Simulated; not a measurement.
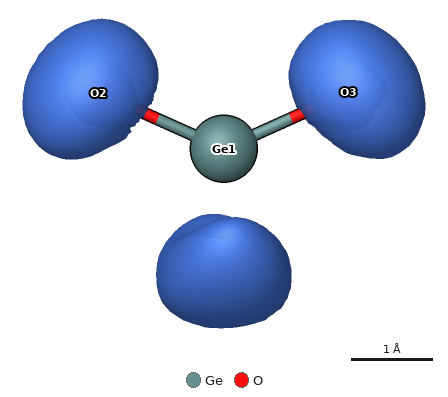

GeO$_{2}$ (charge −1, doublet). Isosurface of the ELF at 0.75 (blue), seen across its widest extent. Core shells and regions of very low density are left out.

Geometry: PBE-D4/def2-TZVPD; not at a stationary point (largest force 0.9 eV/Å).

These are results of UKS PBE0-D4/def2-TZVPD, not measurements.

### Where are the electrons localised?

At this value the surface marks out one lobe on Ge, pointing away from the bonds (non-bonding electrons) and two regions wrapped around O (the valence shell of each).

Values along some short contacts:
Ge–O (1.72 Å): the ELF peaks at about 0.80 in the valence shell of O, 0.6 Å from its nucleus, and is about 0.30 at the midpoint.

Time and hardware: the PBE0-D4/def2-TZVPD single point behind this (3 atoms in its input) needed 2.2 s of wall time on 4 threads of Arm Neoverse V2. The host was shared with other jobs. The program was a development build.
